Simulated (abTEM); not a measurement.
# High-resolution microscope picture of TaSe₂ along [100]

TaSe₂ (space group P3̄m1, No. 164); a = 3.465 Å and c = 7.192 Å. Simulated picture (abTEM, multislice) for a parallel beam of 300 keV electrons through 21 Å of crystal, with a spherical aberration of 2.0 µm and a 35 mrad aperture. Underfocus counts as positive. On the right, the intensity at the marked columns in five pictures at separate settings of the focus.

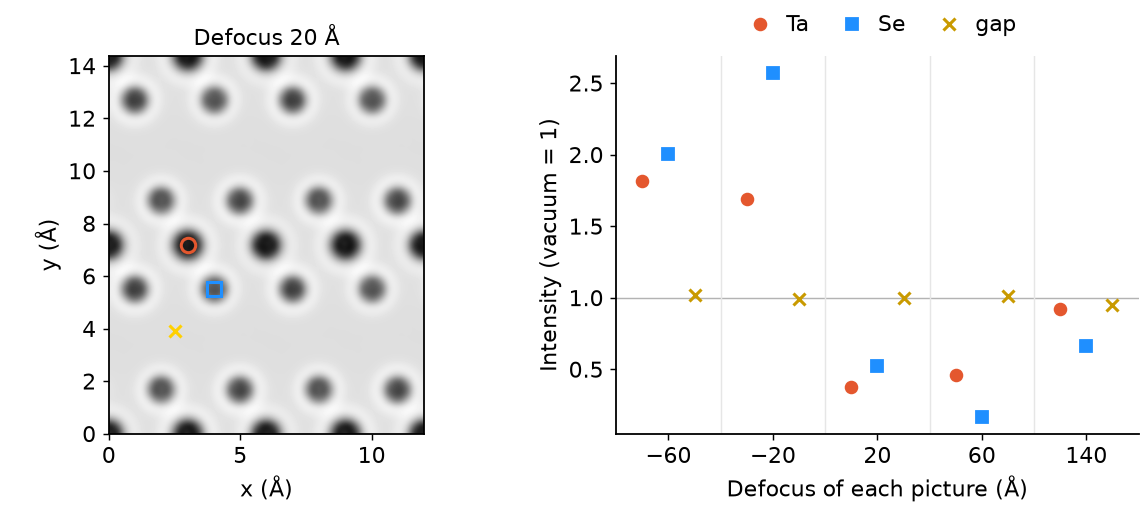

The Se column is dark at a defocus of 60 Å (0.17 of the vacuum level) and bright at −20 Å (2.57). Whether atoms look dark or bright is a matter of focus, which is why such pictures are read beside a simulation. In the picture shown, the darkest of these places is the Ta column (0.38) and the brightest the gap (1.00).

Measured cost: 4.3 s on 1 thread of Intel Xeon Platinum 8559C (Emerald Rapids), shared host (abTEM, HRTEM image, TaSe2).
